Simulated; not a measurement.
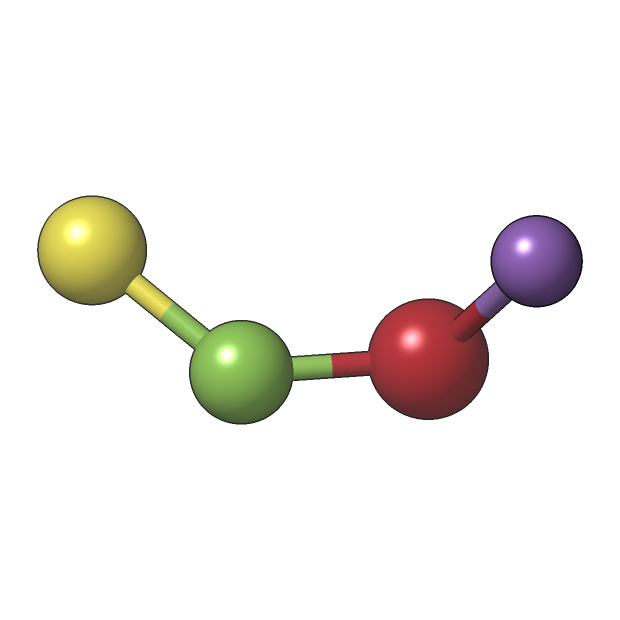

Simulated data, not a measurement (program: the program).

Ball-and-stick drawing of a structure. Every bond is drawn as one stick, whatever its order. Colours: fluorine purple, boron yellow, carbon green, chlorine red.

The species has charge +1 and is a spin singlet.

What does the picture show?

The species is CBClF(+). The point group is C1. Coordination: 1 C bent; 1 Cl bent.

Time and hardware: the PBE0-D4/def2-TZVP run behind this (4 atoms in its input) took 6.5 s (wall time) on 2 threads of AMD EPYC 9R45. The host was shared with other jobs. The program was a development build.
